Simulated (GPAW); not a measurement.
# STM contrast on B/Ag(110)

Aim: Tersoff-Hamann images of B/Ag(110) at several biases.

Method: GPAW, PAW setups; slab in vacuum, relaxation, in the first sound run; inputs show where later runs differ, in GPAW 26.7.0.

### Step 1. The structure

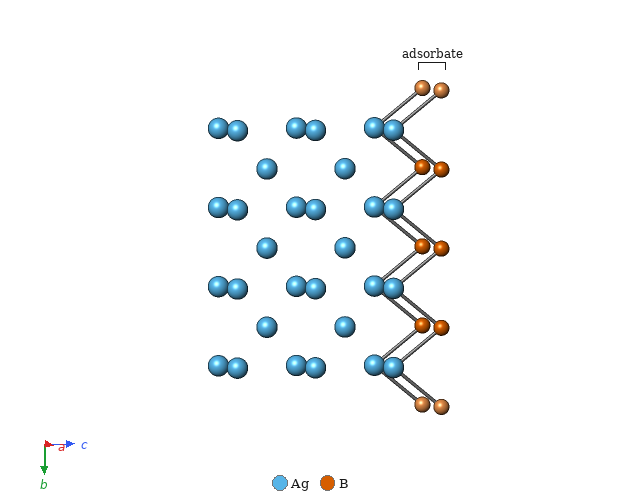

The cell as given, from the side, with the c axis across the page (silver blue, boron orange). 1×3×1 cells are drawn. Some periodic images of atoms are drawn too.

The cell holds 6 atoms: 5 Ag and 1 B. Cell: a = 4.090 Å, b = 2.892 Å, c = 21.560 Å, α = 90.0°, β = 90.0°, γ = 90.0°. Vacuum lies along c.

### Step 2. Relaxing the atoms

The atoms are relaxed first, since the surface dipole, and with it the work function, follows the positions of the outer layers. The lowest 3 atoms are held at bulk positions and keep their forces.

Contents of run.py:

```python
import json
import numpy as np
from ase import Atoms
from ase.constraints import FixAtoms
from ase.optimize import BFGS
from gpaw import GPAW, PW

slab = Atoms(
    ['Ag', 'Ag', 'Ag', 'Ag', 'Ag', 'B'],
    positions=[
        [0.00000, 0.00000, 7.00000],
        [2.04500, 1.44603, 8.44603],
        [0.00000, 0.00000, 9.89207],
        [2.04500, 1.44603, 11.33810],
        [0.00000, 0.00000, 12.78413],
        [0.00000, 1.44603, 14.55983]],
    cell=[[4.09, 0.0, 0.0], [0.0, 2.89207, 0.0], [0.0, 0.0, 21.55983]],
    pbc=[True, True, False])

slab.calc = GPAW(mode=PW(500), xc='PBE', kpts={'size': (8, 11, 1), 'gamma': True},
                 occupations={'name': 'fermi-dirac', 'width': 0.1}, nbands='200%',
                 convergence={'density': 1e-05}, maxiter=200,
                 poissonsolver={'dipolelayer': 'xy'},
                 symmetry={'tolerance': 1e-3, 'extra_ids': [1, 1, 1, 0, 0, 0]}, txt='slab.txt')
result = {}
slab.set_constraint(FixAtoms([0, 1, 2]))
path = []
opt = BFGS(slab, maxstep=0.2)
opt.attach(lambda: path.append((slab.get_potential_energy(), slab.positions.tolist(), slab.get_forces().tolist())))
result['relaxed'] = bool(opt.run(fmax=0.03, steps=40))
result['path'] = path
energy = slab.get_potential_energy()
fermi = slab.calc.get_fermi_level()
v = slab.calc.get_electrostatic_potential().mean((0, 1)) - fermi
n = slab.calc.get_pseudo_density().mean((0, 1))
L = slab.cell[2, 2]
z = np.arange(len(v)) * L / len(v)
low, high = slab.positions[:, 2].min(), slab.positions[:, 2].max()
below, above = np.interp([low - 4.8, high + 4.8], z, v)
slopes = [np.interp(x, z, np.gradient(v, z)) for x in (low - 4.8, high + 4.8)]
eps = np.array([[slab.calc.get_eigenvalues(k, s) for k in range(len(slab.calc.get_ibz_k_points()))]
                for s in range(slab.calc.get_number_of_spins())]) - fermi
top, bottom = eps[eps < 0].max(), eps[eps > 0].min()
dipole = slab.get_dipole_moment()[2]
print(f'energy {energy:.4f} eV, Fermi level {fermi:.4f} eV, dipole {dipole:.5f} e A')
print(f'potential 4.8 A off the faces, from the Fermi level: lower {below:.4f} eV, upper {above:.4f} eV')
print(f'slope of the potential there: lower {slopes[0]:.5f}, upper {slopes[1]:.5f} eV/A')
print(f'nearest levels on the mesh: {top:.4f} and {bottom:.4f} eV')
print('magnetic moment', round(slab.get_magnetic_moment(), 3))
result.update(energy=energy, fermi=fermi, dipole=dipole, below=below, above=above, slopes=slopes, edges=[top, bottom],
              z=z.tolist(), v=v.tolist(), n=n.tolist(), positions=slab.positions.tolist(),
              forces=slab.get_forces(apply_constraint=False).tolist(), moments=slab.get_magnetic_moments().tolist())
json.dump(result, open('result.json', 'w'))
```

On the command line:

```bash
> OMP_NUM_THREADS=1 OPENBLAS_NUM_THREADS=1 python run.py
```

Output:

```text
Step          Energy          fmax
BFGS:    0      -16.061534        0.947918
BFGS:    1      -16.083327        0.859768
BFGS:    2      -16.147577        0.673131
BFGS:    3      -16.170721        0.167907
BFGS:    4      -16.173161        0.156693
BFGS:    5      -16.173716        0.144469
BFGS:    6      -16.174746        0.104674
BFGS:    7      -16.175871        0.088589
BFGS:    8      -16.176436        0.037042
BFGS:    9      -16.176505        0.009326
energy -16.1353 eV, Fermi level 0.1369 eV, dipole -0.06292 e A
potential 4.8 A off the faces, from the Fermi level: lower 4.1950 eV, upper 5.1613 eV
slope of the potential there: lower -0.00049, upper 0.00013 eV/A
nearest levels on the mesh: -0.0008 and 0.0038 eV
magnetic moment 0.0
```

It took 72 min on 1 thread of Arm Neoverse V1, shared host; peak memory 0.54 GiB.

Step by step:

```
step  energy less that of the first step (eV)  largest force (eV/Å)
   1                                   0.0000                0.9479
   2                                  -0.0219                0.8598
   3                                  -0.0848                0.6731
   4                                  -0.1089                0.1679
   5                                  -0.1112                0.1567
   6                                  -0.1117                0.1445
   7                                  -0.1125                0.1047
   8                                  -0.1135                0.0886
   9                                  -0.1140                0.0370
  10                                  -0.1141                0.0093
```

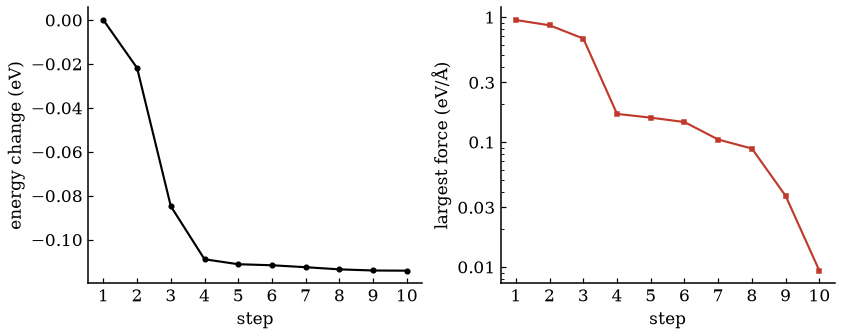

Energy and largest force along the relaxation.

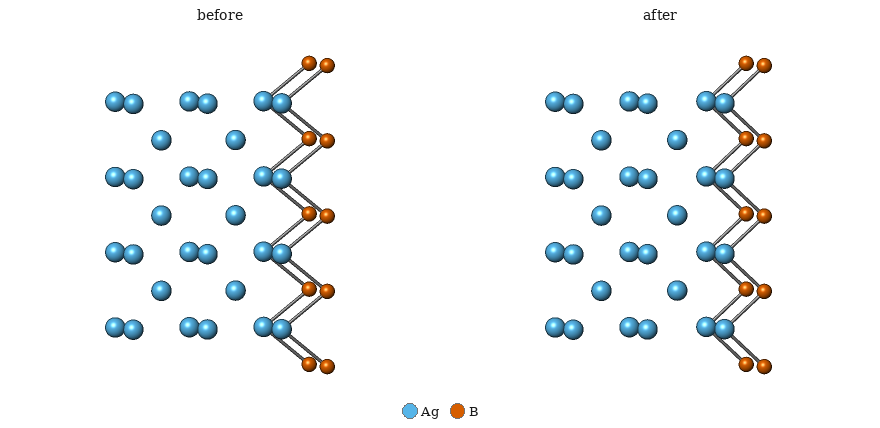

Before and after, at one scale.

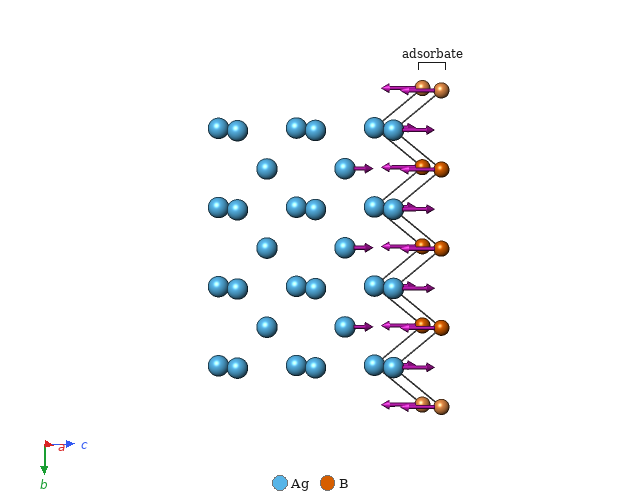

Displacements in the relaxation, exaggerated; the longest in the cell stands for 0.12 Å. 1×3×1 cells are drawn. Some periodic images of atoms are drawn too.

The atoms that moved most (Å):

```
atom     dx     dy      dz  length
  B6  0.000  0.000  -0.115   0.115
 Ag5  0.000  0.000   0.108   0.108
 Ag4  0.000  0.000   0.065   0.065
```

The relaxed structure:

```cif
data_structure
_symmetry_space_group_name_H-M 'P 1'
_symmetry_Int_Tables_number 1
_cell_length_a 4.0900
_cell_length_b 2.8921
_cell_length_c 21.5598
_cell_angle_alpha 90.000
_cell_angle_beta 90.000
_cell_angle_gamma 90.000
_cell_volume 255.02
loop_
_atom_site_label
_atom_site_type_symbol
_atom_site_fract_x
_atom_site_fract_y
_atom_site_fract_z
_atom_site_occupancy
Ag1 Ag 0.00000 0.00000 0.32468 1
Ag2 Ag 0.50000 0.50000 0.39175 1
Ag3 Ag 0.00000 0.00000 0.45882 1
Ag4 Ag 0.50000 0.50000 0.52891 1
Ag5 Ag 0.00000 0.00000 0.59797 1
B6 B 0.00000 0.50000 0.66998 1
```

Numbers from this step:

```yaml
dipole_along_the_normal: -0.06292 e·Å
levels_nearest_the_fermi_level_on_the_mesh: -7.74e-4, 0.003752 eV from the Fermi level
upper_work_function: 5.161 eV
lower_work_function: 4.195 eV
```

The electrostatic potential energy of an electron (without an applied field's), less the Fermi level, planar mean oscillates, so the rows of the table below give means over windows of 1.49 Å about each position, cut where the curve ends. Its maxima inside the range that stand out by 2 % of the span (Å: eV): 7.7: -4.51, 9.1: -4.72, 10.7: -3.95, 12.1: -4.48, 13.9: -0.614, 20.6: 5.16. Its minima: 7.0: -11.4, 8.5: -11.9, 9.9: -11.8, 11.5: -11.8, 12.9: -11.9, 14.4: -5.15.

Table of electrostatic potential energy of an electron (without an applied field's), less the Fermi level, planar mean by z; means over each step:

```csv
z (Å),"electrostatic potential energy of an electron (without an applied field's), less the Fermi level, planar mean (eV)"
0.74,4.26
2.23,4.19
3.72,4.18
5.21,3.71
6.70,-5.73
8.19,-8.08
9.68,-8.06
11.17,-7.84
12.66,-7.90
14.15,-2.45
15.64,3.92
17.13,5.14
18.62,5.16
20.11,5.16
```

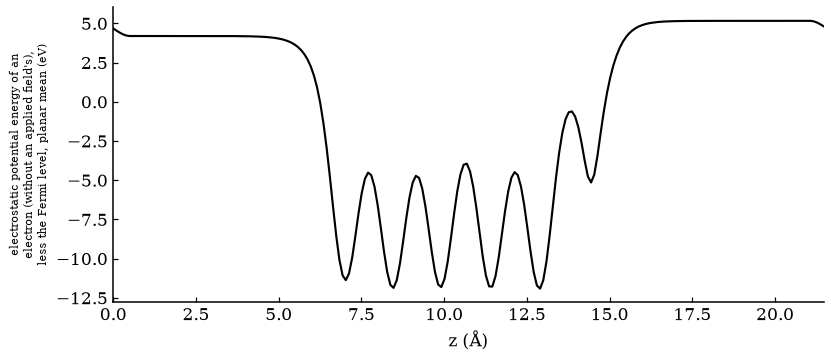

Electrostatic potential energy of an electron (without an applied field's), less the Fermi level, planar mean against z.

The pseudo valence density, planar mean oscillates, so the rows of the table below give means over windows of 1.54 Å about each position, cut where the curve ends. Its maxima inside the range that stand out by 2 % of the span (Å: e/Å³): 6.9: 1.56, 8.5: 1.63, 9.8: 1.58, 11.4: 1.61, 12.9: 1.60. Its minima: 7.7: 0.492, 9.2: 0.504, 10.6: 0.450, 12.1: 0.454.

The pseudo valence density, planar mean by z; means over each step:

| z (Å) | pseudo valence density, planar mean (e/Å³) |
| --- | --- |
| 2.31 | 1.3e-5 |
| 3.85 | 5.6e-4 |
| 5.39 | 0.0347 |
| 6.93 | 0.891 |
| 8.47 | 0.964 |
| 10.01 | 0.950 |
| 11.55 | 0.949 |
| 13.09 | 0.881 |
| 14.63 | 0.147 |
| 16.17 | 0.0129 |
| 17.71 | 1.9e-4 |
| 19.25 | 2.9e-6 |

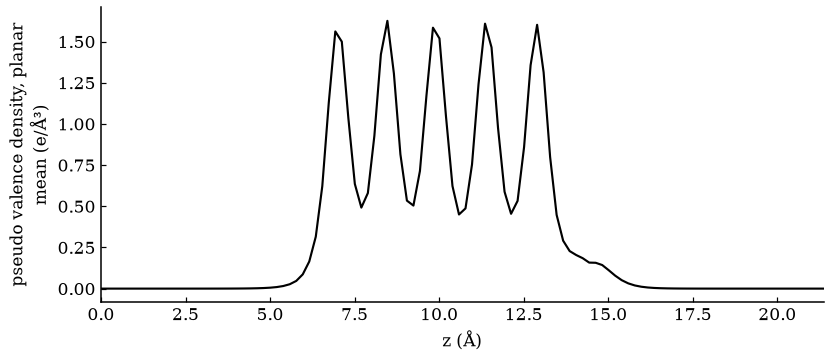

Pseudo valence density, planar mean, plotted against z.

The relaxation lowered the energy of the cell by 0.114 eV (energies extrapolated to zero smearing; the optimiser's log prints free energies). The largest force left on a free atom is 0.0093 eV/Å.

### Step 3. The slab's potential

The work function is the vacuum plateau of the electrostatic potential less the Fermi level; a dipole layer lets the two faces have plateaus of their own.

This step: GPAW, PAW setups; slab in vacuum (GPAW 26.7.0).

run.py, as its differences from that of step 2:

```diff
@@ -3,4 +3,3 @@
 from ase import Atoms
-from ase.constraints import FixAtoms
-from ase.optimize import BFGS
+from ase.dft.stm import STM
 from gpaw import GPAW, PW
@@ -13,5 +12,5 @@
         [0.00000, 0.00000, 9.89207],
-        [2.04500, 1.44603, 11.33810],
-        [0.00000, 0.00000, 12.78413],
-        [0.00000, 1.44603, 14.55983]],
+        [2.04500, 1.44603, 11.40319],
+        [0.00000, -0.00000, 12.89212],
+        [0.00000, 1.44603, 14.44476]],
     cell=[[4.09, 0.0, 0.0], [0.0, 2.89207, 0.0], [0.0, 0.0, 21.55983]],
@@ -23,10 +22,4 @@
                  poissonsolver={'dipolelayer': 'xy'},
-                 symmetry={'tolerance': 1e-3, 'extra_ids': [1, 1, 1, 0, 0, 0]}, txt='slab.txt')
+                 symmetry={'tolerance': 1e-3}, txt='slab.txt')
 result = {}
-slab.set_constraint(FixAtoms([0, 1, 2]))
-path = []
-opt = BFGS(slab, maxstep=0.2)
-opt.attach(lambda: path.append((slab.get_potential_energy(), slab.positions.tolist(), slab.get_forces().tolist())))
-result['relaxed'] = bool(opt.run(fmax=0.03, steps=40))
-result['path'] = path
 energy = slab.get_potential_energy()
@@ -52,2 +45,16 @@
               forces=slab.get_forces(apply_constraint=False).tolist(), moments=slab.get_magnetic_moments().tolist())
+
+# Images need the states of the whole zone, up to time reversal
+slab.calc = slab.calc.fixed_density(symmetry={'point_group': False}, txt='states.txt', nbands='290%',
+                                    convergence={'bands': 'CBM+1.3'})
+stm = STM(slab)
+result['stm'] = []
+for bias in [-1.0, 1.0]:
+    height = high + 4.0
+    current = stm.get_averaged_current(bias, height)
+    x, y, h = stm.scan(bias, current)
+    i, f = divmod(height / L * stm.ldos.shape[2], 1)
+    I = abs((1 - f) * stm.ldos[:, :, int(i)] + f * stm.ldos[:, :, int(i) + 1])
+    print(f'bias {bias} V: mean current at 4.0 A {current:.4e}, corrugation {np.ptp(h):.4f} A')
+    result['stm'].append(dict(bias=bias, current=current, h=(h - high).tolist(), I=I.tolist()))
 json.dump(result, open('result.json', 'w'))
```

Output:

```text
energy -16.1353 eV, Fermi level 0.1367 eV, dipole -0.06310 e A
potential 4.8 A off the faces, from the Fermi level: lower 4.1956 eV, upper 5.1613 eV
slope of the potential there: lower -0.00046, upper 0.00010 eV/A
nearest levels on the mesh: -0.0009 and 0.0039 eV
magnetic moment 0.0
bias -1.0 V: mean current at 4.0 A 4.3430e-06, corrugation 0.3681 A
bias 1.0 V: mean current at 4.0 A 1.7251e-05, corrugation 0.3374 A
```

Run time: 17 min. Hardware: 1 thread; peak memory 1.3 GiB.

This step gave:

| Property | Result |
| --- | --- |
| dipole along the normal | -0.06310 e·Å |
| levels nearest the Fermi level on the mesh | -9.39e-4, 0.003946 eV from the Fermi level |
| lower work function | 4.196 eV |
| corrugation -1 | 0.3681 Å |
| corrugation 1 | 0.3374 Å |

The electrostatic potential energy of an electron (without an applied field's), less the Fermi level, planar mean oscillates, so the rows of the table below give means over windows of 1.49 Å about each position, cut where the curve ends. Its maxima inside the range that stand out by 2 % of the span (Å: eV): 7.7: -4.51, 9.1: -4.72, 10.7: -3.95, 12.1: -4.48, 13.9: -0.614, 19.8: 5.16. Its minima: 7.0: -11.4, 8.5: -11.9, 9.9: -11.8, 11.5: -11.8, 12.9: -11.9, 14.4: -5.15.

Electrostatic potential energy of an electron (without an applied field's), less the Fermi level, planar mean against z; means over each step:

```
z (Å)  electrostatic potential energy of an electron (without an applied field's), less the Fermi level, planar mean (eV)
 0.74                                                                                                                4.26
 2.23                                                                                                                4.20
 3.72                                                                                                                4.18
 5.21                                                                                                                3.71
 6.70                                                                                                               -5.73
 8.19                                                                                                               -8.08
 9.68                                                                                                               -8.06
11.17                                                                                                               -7.84
12.66                                                                                                               -7.90
14.15                                                                                                               -2.45
15.64                                                                                                                3.92
17.13                                                                                                                5.14
18.62                                                                                                                5.16
20.11                                                                                                                5.16
```

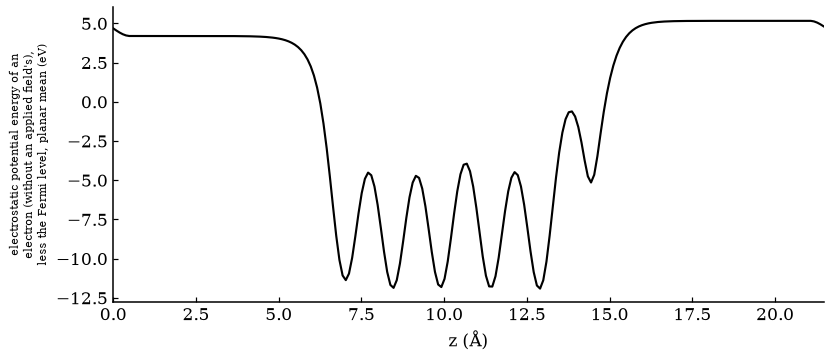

Electrostatic potential energy of an electron (without an applied field's), less the Fermi level, planar mean against z.

The pseudo valence density, planar mean oscillates, so the rows of the table below give means over windows of 1.54 Å about each position, cut where the curve ends. Its maxima inside the range that stand out by 2 % of the span (Å: e/Å³): 6.9: 1.56, 8.5: 1.63, 9.8: 1.58, 11.4: 1.61, 12.9: 1.60. Its minima: 7.7: 0.492, 9.2: 0.504, 10.6: 0.450, 12.1: 0.454.

Table of pseudo valence density, planar mean by z; means over each step:

(Unchanged from step 2.)

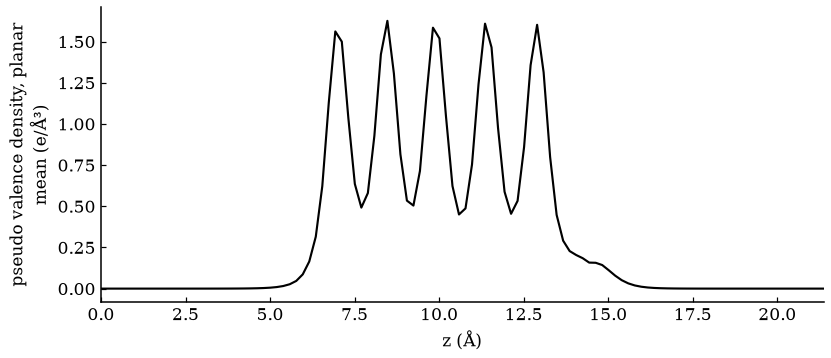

Pseudo valence density, planar mean against z.

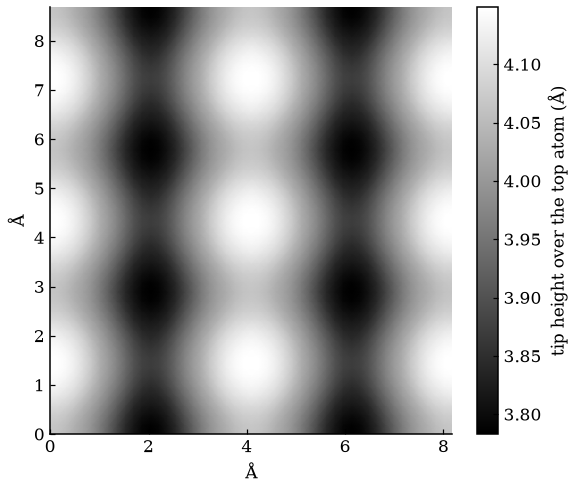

Tip height over the top atom over a1 and a2. Sample bias -1 V, constant current at the mean current 4.0 Å over the top atom. The cell is repeated, with its origin at the lower left corner.

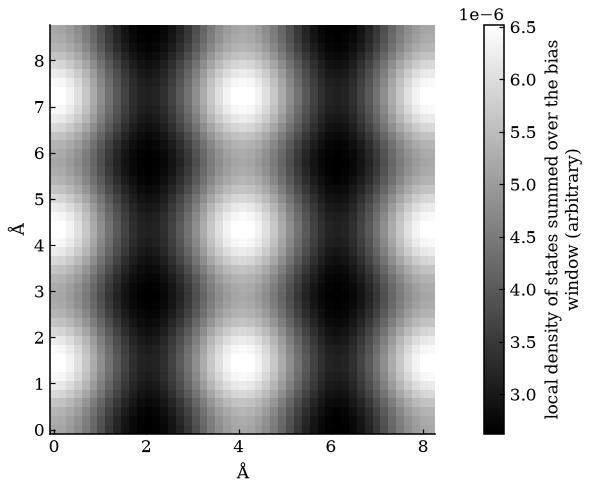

Local density of states summed over the bias window over a1 and a2. Sample bias -1 V, constant height 4.0 Å over the top atom. The cell is repeated, with its origin at the lower left corner.

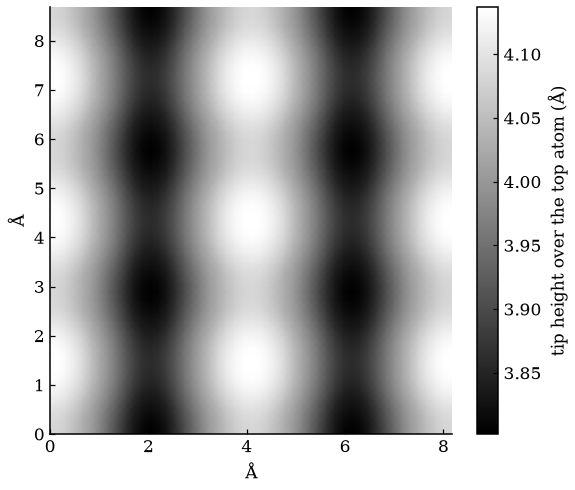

Tip height over the top atom over a1 and a2. Sample bias 1 V, constant current at the mean current 4.0 Å over the top atom. The cell is repeated, with its origin at the lower left corner.

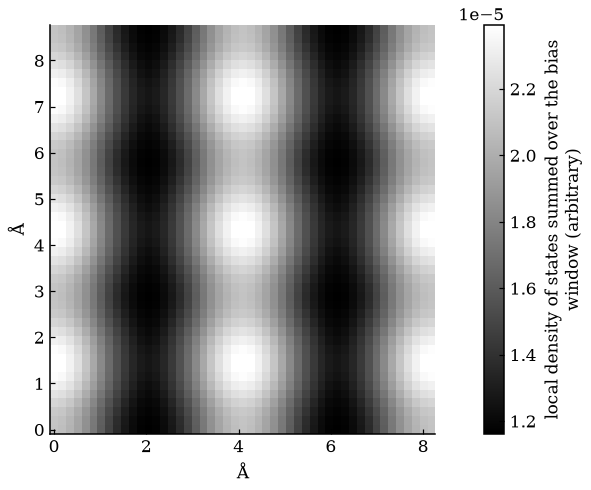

Local density of states summed over the bias window over a1 and a2. Sample bias 1 V, constant height 4.0 Å over the top atom. The cell is repeated, with its origin at the lower left corner.

Force by atom:

```csv
atom,x (eV/Å),y (eV/Å),z (eV/Å),size
Ag1,0.000,0.000,0.064,0.064
Ag2,0.000,0.000,-0.264,0.264
Ag3,0.000,0.000,0.212,0.212
Ag4,0.000,0.000,-0.007,0.007
Ag5,0.000,0.000,-0.011,0.011
B6,0.000,0.000,-0.004,0.004
```

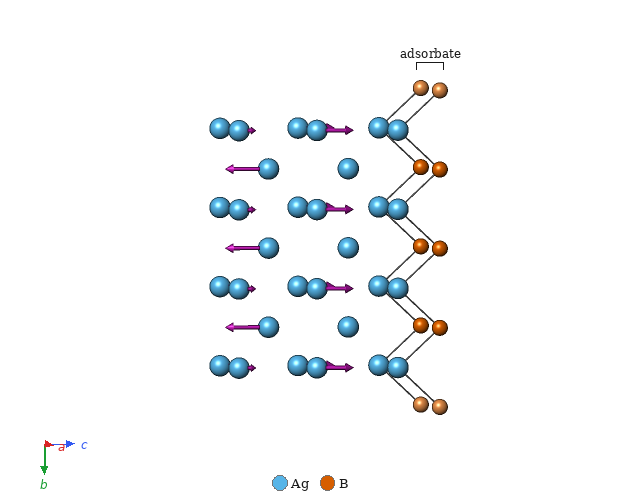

Force as arrows, the longest 0.264 eV/Å. 1×3×1 cells are drawn. Some periodic images of atoms are drawn too.

The potential is flat to 4.6e-4 eV/Å where it is read, so the vacuum is wide enough.

### Step 4. Results

```yaml
work_function_upper_and_lower_face: 5.161 and 4.196 eV
dipole_along_the_normal: -0.0631 e Å
corrugation_at_minus_1_v: 0.368 Å
corrugation_at_1_v: 0.337 Å
```

The tip height varies by 0.34 to 0.37 Å over the cell, much the same at every bias tried. Negative sample bias images filled states, positive bias empty ones. The two faces differ by 0.97 eV, the step that the slab's dipole makes (e p/(ε0 A) gives 0.97 eV), so the dipole layer is needed. The images are of Tersoff-Hamann type: an s-wave tip, no tip-sample forces, heights closer than in a microscope. The cell of 11.8 Å² holds one B, started on one chosen site; other sites and coverages weren't tried. The in-plane lattice was kept as typed, which isn't the functional's own and leaves some strain; spin-orbit coupling and temperature are left out.

[Logs are printed without paths, hosts, clocks, repeated set-up lines and the standing remarks that a program may print on its own settings, such as how far it seeks lower states.]

[Hosts, paths, dates, database ids (printed as entryN), source tags and the programs' standing remarks are cut or masked in the printed files.]
